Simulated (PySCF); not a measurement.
## AlHCl3 (charge −1): NMR shielding calculation

- system: AlHCl3, charge −1, SMILES [Cl][AlH-]([Cl])[Cl]
- method: GIAO PBE0/pcSseg-1 NMR shielding, non-relativistic, gas phase (PySCF 2.14.0)

The geometry comes from this level: PBE0-D3(BJ)/ma-def2-SVP. Figures and captions count atoms from 1; the log counts them from 0 in places.

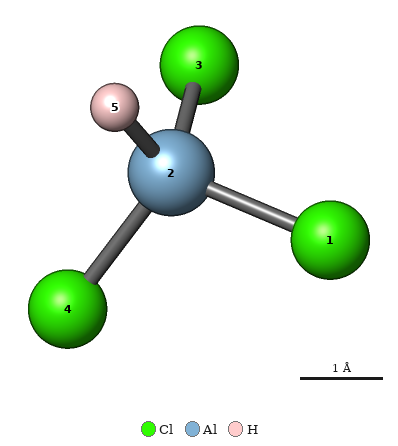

The structure as given in the input (ball-and-stick view, seen at a tilt; atoms are numbered from 1 in the order of the input). Sticks mark near contacts. Bond lengths as drawn: Al–Cl 2.19 to 2.20 Å and Al–H 1.59 Å.

Summary

```json
{"quantity": "outcome", "value": "converged"}
{"quantity": "total energy", "value": "−1623.304982 hartree"}
{"quantity": "HOMO", "value": "−3.83 eV"}
{"quantity": "LUMO", "value": "5.48 eV"}
{"quantity": "isotropic shielding, Cl", "value": "943.6 to 943.9 ppm"}
{"quantity": "isotropic shielding, Al", "value": "446.5 ppm"}
{"quantity": "isotropic shielding, H", "value": "27.2 ppm"}
{"quantity": "hardware", "value": "1 CPU thread, shared host"}
{"quantity": "wall time", "value": "4.1 s"}
{"quantity": "peak memory", "value": "0.6 GiB"}
```

The input
```
{"job": {"kind": "nmr", "xc": "PBE0", "basis": "pcSseg-1", "pop": false}, "charge": -1, "multiplicity": 1}
Cl     1.950247    -0.490882    -0.526444
Al     0.035414    -0.036819     0.449779
Cl    -0.591267     1.961915    -0.203884
Cl    -1.452130    -1.478977    -0.272376
H      0.167156    -0.104316     2.036855
```

The first line tells a small driver script what to run in PySCF; the rest is the geometry in Å.

Launch command:
```bash
OMP_NUM_THREADS=1 python <driver script> task.json out
```

The program's output
```
coarse grid: 7120 points
cycle   1  E = -1623.2372887254  dE = -8.032e-02  |g| = 4.007e-01  |ddm| = 1.972e+00
cycle   2  E = -1623.2476693247  dE = -1.038e-02  |g| = 4.057e-01  |ddm| = 9.783e-01
cycle   3  E = -1623.2847793327  dE = -3.711e-02  |g| = 3.121e-02  |ddm| = 4.477e-01
cycle   4  E = -1623.2849870960  dE = -2.078e-04  |g| = 1.489e-02  |ddm| = 4.936e-02
cycle   5  E = -1623.2850501606  dE = -6.306e-05  |g| = 1.183e-03  |ddm| = 1.688e-02
cycle   6  E = -1623.2850505490  dE = -3.885e-07  |g| = 2.662e-04  |ddm| = 1.721e-03
final grid: 52504 points
cycle   7  E = -1623.3049803414  dE = -2.169e-05  |g| = 4.079e-03  |ddm| = 8.861e-03
cycle   8  E = -1623.3049808477  dE = -5.062e-07  |g| = 2.248e-03  |ddm| = 4.199e-03
cycle   9  E = -1623.3049814741  dE = -6.264e-07  |g| = 3.823e-04  |ddm| = 2.316e-03
cycle  10  E = -1623.3049815111  dE = -3.697e-08  |g| = 6.420e-05  |ddm| = 4.739e-04
cycle  11  E = -1623.3049815120  dE = -9.638e-10  |g| = 1.101e-05  |ddm| = 7.425e-05
```

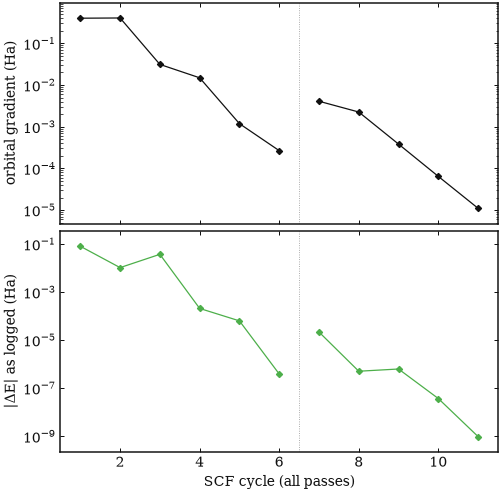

Convergence of the self-consistent field: orbital gradient and size of the energy change against the SCF cycle. The dotted line marks the change from a coarse to the final integration grid. The first 6 cycles use a coarse grid, the final grid takes over at cycle 7, and the field converges after 11 cycles in all.

```
converged SCF energy = -1623.3049815120

GIAO shielding tensors (ppm)
atom      isotropic    diamagn.    paramagn.     s11        s22        s33       span
  0 Cl     943.891    1149.141    -205.250    866.547    909.986   1055.141    188.595
  1 Al     446.505     791.538    -345.033    441.768    441.931    455.816     14.048
  2 Cl     943.613    1149.161    -205.548    866.298    910.108   1054.433    188.135
  3 Cl     943.581    1149.141    -205.560    866.255    910.149   1054.338    188.083
  4 H       27.245      27.973      -0.728     24.246     24.275     33.214      8.968
```

Hardware: one thread of Arm Neoverse V2. The machine was shared with other jobs.
